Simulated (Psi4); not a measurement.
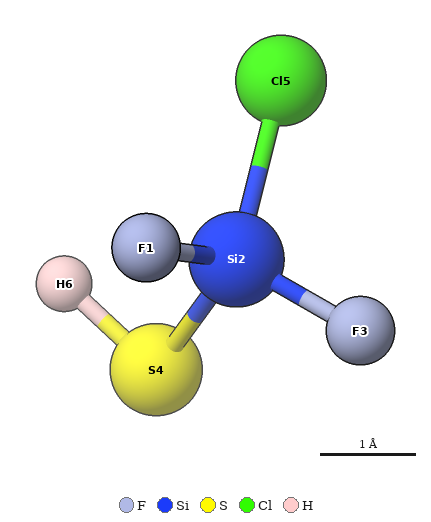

The structure (ball-and-stick view, seen at a tilt; atoms are numbered from 1 in the order of the input). Bond lengths as drawn: Cl–Si 2.02 Å, F–Si 1.58 Å, H–S 1.35 Å and S–Si 2.10 Å.

Run report: SiHSClF₂, single-point calculation

SiHSClF₂, SMILES F[Si](F)(S)Cl, computed with B3LYP/6-31G*, RKS (Psi4 1.11).

The geometry comes from this level: PBE0-D4/def2-TZVP.

## Input (calc.in)
```
memory 1600 mb

molecule system {
  0 1
  F      0.963400    -0.052900     1.442800
  Si     0.337800    -0.341700     0.024100
  F      0.460600    -1.889100    -0.244500
  S     -1.704700     0.119100    -0.051300
  Cl     1.458000     0.665600    -1.322100
  H     -1.473100     1.435000     0.104800
  symmetry c1
}

set {
  basis     6-31G*
  reference rks
  scf_type  df
  guess     modhuckel
}

e, wfn = energy("b3lyp", return_wfn=True)
print_variables()
```

Command:
```bash
psi4 calc.in calc.out -n 1
```

## Log
```
Psi4 1.11 release

   => Loading Basis Set <=

    Name: 6-31G*
    Role: ORBITAL
    Keyword: BASIS

         ---------------------------------------------------------
                                   SCF
                              RKS Reference
                        1 Threads,   1525 MiB Core
         ---------------------------------------------------------

  ==> Geometry <==

    Molecular point group: c1
    Full point group: C1

    Geometry (in Angstrom), charge = 0, multiplicity = 1:

       Center              X                  Y                   Z               Mass
    ------------   -----------------  -----------------  -----------------  -----------------
         F            0.728178087292     0.080947906353     1.624448641525    18.998403162730
         SI           0.102578087292    -0.207852093647     0.205748641525    27.976926534650
         F            0.225378087292    -1.755252093647    -0.062851358475    18.998403162730
         S           -1.939921912708     0.252947906353     0.130348641525    31.972071174400
         CL           1.222778087292     0.799447906353    -1.140451358475    34.968852682000
         H           -1.708321912708     1.568847906353     0.286448641525     1.007825032230

  Running in c1 symmetry.

  Rotational constants: A =      0.09928  B =      0.06391  C =      0.05462 [cm^-1]
  Rotational constants: A =   2976.22393  B =   1915.92115  C =   1637.34221 [MHz]
  Nuclear repulsion =  382.733671133014241

  Charge       = 0
  Multiplicity = 1
  Electrons    = 66
  Nalpha       = 33
  Nbeta        = 33

  ==> Algorithm <==

  SCF Algorithm Type is DF.
  DIIS enabled.
  MOM disabled.
  Fractional occupation disabled.
  Guess Type is MODHUCKEL.
  Energy threshold   = 1.00e-06
  Density threshold  = 1.00e-06
  Integral threshold = 1.00e-12

  ==> Primary Basis <==

  Basis Set: 6-31G*
    Blend: 6-31G*
    Number of shells: 38
    Number of basis functions: 89
    Number of Cartesian functions: 89
    Spherical Harmonics?: false
    Max angular momentum: 2

  ==> DFT Potential <==

   => LibXC <=

    Version 7.1.2

   => Composite Functional: B3LYP <=

    B3LYP Hyb-GGA Exchange-Correlation Functional

    Deriv               =              1
    GGA                 =           TRUE
    Meta                =          FALSE

    Exchange Hybrid     =           TRUE
    MP2 Hybrid          =          FALSE

   => Exchange Functionals <=

    0.0800   Slater exchange
    0.7200         Becke 88

   => Exact (HF) Exchange <=

    0.2000               HF

   => Correlation Functionals <=

    0.1900   Vosko, Wilk & Nusair (VWN5_RPA)
    0.8100   Lee, Yang & Parr

   => LibXC Density Thresholds  <==

    XC_HYB_GGA_XC_B3LYP:  1.00E-15

   => Molecular Quadrature <=

    Radial Scheme          =       TREUTLER
    Pruning Scheme         =           NONE
    Nuclear Scheme         =       TREUTLER

    Blocking Scheme        =         OCTREE
    BS radius alpha        =              1
    Pruning alpha          =              1
    Radial Points          =             75
    Spherical Points       =            302
    Total Points           =         128818
    Total Blocks           =           1028
    Max Points             =            256
    Max Functions          =             86
    Weights Tolerance      =       1.00E-15

   => Loading Basis Set <=

    Name: (6-31G* AUX)
    Role: JKFIT
    Keyword: DF_BASIS_SCF

  ==> Integral Setup <==

  DFHelper Memory: AOs need 0.038 GiB; user supplied 0.865 GiB.
  SCF_SUBTYPE=INCORE selected. In-core MEM_DF algorithm will be used.
  Using in-core AOs.

  ==> MemDFJK: Density-Fitted J/K Matrices <==

    J tasked:                   Yes
    K tasked:                   Yes
    wK tasked:                   No
    Memory [MiB]:               885
    Algorithm:                 Core
    Schwarz Cutoff:           1E-12
    Mask sparsity (%):       1.9694
    Fitting Condition:        1E-10

   => Auxiliary Basis Set <=

  Basis Set: (6-31G* AUX)
    Blend: CC-PVDZ-JKFIT
    Number of shells: 165
    Number of basis functions: 577
    Number of Cartesian functions: 577
    Spherical Harmonics?: false
    Max angular momentum: 3

  Cached 100.0% of DFT collocation blocks in 0.253 [GiB].

  Minimum eigenvalue in the overlap matrix is 5.0907472307E-03.
  Reciprocal condition number of the overlap matrix is 8.7870516651E-04.
    Using symmetric orthogonalization.

  ==> Pre-Iterations <==

   -------------------------------------------------------
    Irrep   Nso     Nmo     Nalpha   Nbeta   Ndocc  Nsocc
   -------------------------------------------------------
     A         89      89      33      33      33       0
   -------------------------------------------------------
    Total      89      89      33      33      33       0
   -------------------------------------------------------

  ==> Iterations <==

                           Total Energy        Delta E     RMS |[F,P]|

   @DF-RKS iter   1: -1347.42055173437552   -1.34742e+03   2.10695e-02 DIIS/ADIIS
   @DF-RKS iter   2: -1347.69350715952282   -2.72955e-01   1.39423e-02 DIIS/ADIIS
   @DF-RKS iter   3: -1348.19490402740689   -5.01397e-01   7.60787e-03 DIIS/ADIIS
   @DF-RKS iter   4: -1348.35724252713112   -1.62338e-01   1.75645e-03 DIIS/ADIIS
   @DF-RKS iter   5: -1348.36484186049984   -7.59933e-03   3.98204e-04 DIIS/ADIIS
   @DF-RKS iter   6: -1348.36543528053176   -5.93420e-04   1.20875e-04 DIIS/ADIIS
   @DF-RKS iter   7: -1348.36549959112335   -6.43106e-05   1.43470e-05 DIIS
   @DF-RKS iter   8: -1348.36550029354134   -7.02418e-07   3.37893e-06 DIIS
   @DF-RKS iter   9: -1348.36550032099194   -2.74506e-08   1.83750e-06 DIIS
   @DF-RKS iter  10: -1348.36550032939863   -8.40669e-09   2.32561e-07 DIIS
  Energy and wave function converged.

  ==> Post-Iterations <==

   Electrons on quadrature grid:
      Ntotal   =   65.9999704162 ; deviation = -2.958e-05

    Orbital Energies [Eh]
    ---------------------

    Doubly Occupied:

       1A   -101.565653     2A    -88.905093     3A    -66.271042
       4A    -24.728593     5A    -24.727993     6A     -9.485803
       7A     -7.972642     8A     -7.247131     9A     -7.240878
      10A     -7.240598    11A     -5.936469    12A     -5.933522
      13A     -5.927641    14A     -5.408790    15A     -3.768909
      16A     -3.768385    17A     -3.767171    18A     -1.232720
      19A     -1.213179    20A     -0.863578    21A     -0.776373
      22A     -0.586473    23A     -0.523725    24A     -0.499391
      25A     -0.497575    26A     -0.459626    27A     -0.450558
      28A     -0.443249    29A     -0.430259    30A     -0.379226
      31A     -0.358739    32A     -0.353627    33A     -0.296981

    Virtual:

      34A     -0.009355    35A      0.003887    36A      0.045773
      37A      0.063752    38A      0.087757    39A      0.167088
      40A      0.204146    41A      0.270238    42A      0.277420
      43A      0.303879    44A      0.345310    45A      0.368457
      46A      0.378221    47A      0.450008    48A      0.470676
      49A      0.481401    50A      0.494393    51A      0.516958
      52A      0.562368    53A      0.633377    54A      0.695970
      55A      0.738107    56A      0.754941    57A      0.795304
      58A      0.815233    59A      0.832448    60A      0.848809
      61A      0.901884    62A      0.943245    63A      0.951212
      64A      1.077924    65A      1.170172    66A      1.200698
      67A      1.211562    68A      1.227226    69A      1.262352
      70A      1.340692    71A      1.361383    72A      1.405907
      73A      1.580041    74A      1.715996    75A      1.792251
      76A      1.806236    77A      1.811812    78A      1.819354
      79A      1.825736    80A      2.001681    81A      2.021276
      82A      2.189249    83A      2.828620    84A      2.859498
      85A      2.927716    86A      3.859263    87A      4.132210
      88A      4.227065    89A      4.429636

    Final Occupation by Irrep:
              A
    DOCC [    33 ]
    NA   [    33 ]
    NB   [    33 ]

  @DF-RKS Final Energy: -1348.36550032939863

   => Energetics <=

    Nuclear Repulsion Energy =            382.7336711330142407
    One-Electron Energy =               -2628.3443707957685547
    Two-Electron Energy =                 974.9103059453155993
    DFT Exchange-Correlation Energy =     -77.6651066119602547
    Empirical Dispersion Energy =           0.0000000000000000
    VV10 Nonlocal Energy =                  0.0000000000000000
    Total Energy =                      -1348.3655003293988557

Computation Completed

Properties will be evaluated at   0.000000,   0.000000,   0.000000 [a0]

Properties computed using the SCF density matrix

 Multipole Moments:

 ------------------------------------------------------------------------------------
     Multipole            Electronic (a.u.)      Nuclear  (a.u.)        Total (a.u.)
 ------------------------------------------------------------------------------------

 L = 1.  Multiply by 2.5417464519 to convert [e a0] to [Debye]
 Dipole X            :          3.4147008           -3.6693686           -0.2546678
 Dipole Y            :         -1.8194731            2.3205115            0.5010384
 Dipole Z            :          0.1609778           -0.1526703            0.0083075
 Magnitude           :                                                    0.5621069

 ------------------------------------------------------------------------------------

	total time  =          6 seconds =       0.10 minutes

  Variable Map:
  ----------------------------------------------------------------------------
  "CURRENT ENERGY"              =>   -1348.365500329399
  "CURRENT REFERENCE ENERGY"    =>   -1348.365500329399
  "DD SOLVATION ENERGY"         =>       0.000000000000
  "DFT FUNCTIONAL TOTAL ENERGY" =>   -1348.365500329399
  "DFT TOTAL ENERGY"            =>   -1348.365500329399
  "DFT VV10 ENERGY"             =>       0.000000000000
  "DFT XC ENERGY"               =>     -77.665106611960
  "GRID ELECTRONS ALPHA"        =>      32.999985208078
  "GRID ELECTRONS BETA"         =>      32.999985208078
  "GRID ELECTRONS TOTAL"        =>      65.999970416156
  "NUCLEAR REPULSION ENERGY"    =>     382.733671133014
  "ONE-ELECTRON ENERGY"         =>   -2628.344370795769
  "PCM POLARIZATION ENERGY"     =>       0.000000000000
  "PE ENERGY"                   =>       0.000000000000
  "SCF ITERATION ENERGY"        =>   -1348.365500329399
  "SCF ITERATIONS"              =>      10.000000000000
  "SCF TOTAL ENERGY"            =>   -1348.365500329399
  "TWO-ELECTRON ENERGY"         =>     974.910305945316
  "XC GRID RADIAL POINTS"       =>      75.000000000000
  "XC GRID SPHERICAL POINTS"    =>     302.000000000000
  "XC GRID TOTAL POINTS"        =>  128818.000000000000

  Array Variable Map:
  ----------------------------------------------------------------------------
  "CURRENT DIPOLE"              =>      -0.254667817457 ... 0.008307497510 1 by 3
  "SCF DIPOLE"                  =>      -0.254667817457 ... 0.008307497510 1 by 3
  "SCF TOTAL ENERGIES"          =>   -1347.420551734376 ... -1348.365500329399 1 by 10

    Psi4 run time: 0:00:05.47
```

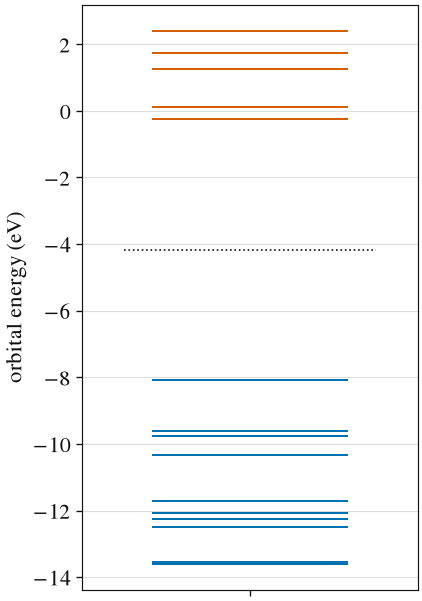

Orbital energies near the frontier; the dotted line parts filled from empty levels, and levels within 0.02 eV of each other stand side by side. Highest filled −8.08 eV, lowest empty −0.25 eV, 7.83 eV apart.

## Summary

```csv
quantity,value
outcome,converged
total energy,−1348.365500 hartree
basis functions,89
HOMO,−8.08 eV
LUMO,−0.25 eV
dipole moment,1.43 D
hardware,"1 thread of AMD EPYC (Zen 3), 64 GiB of memory available, shared host"
wall time,7.2 s
peak memory,0.5 GiB
```
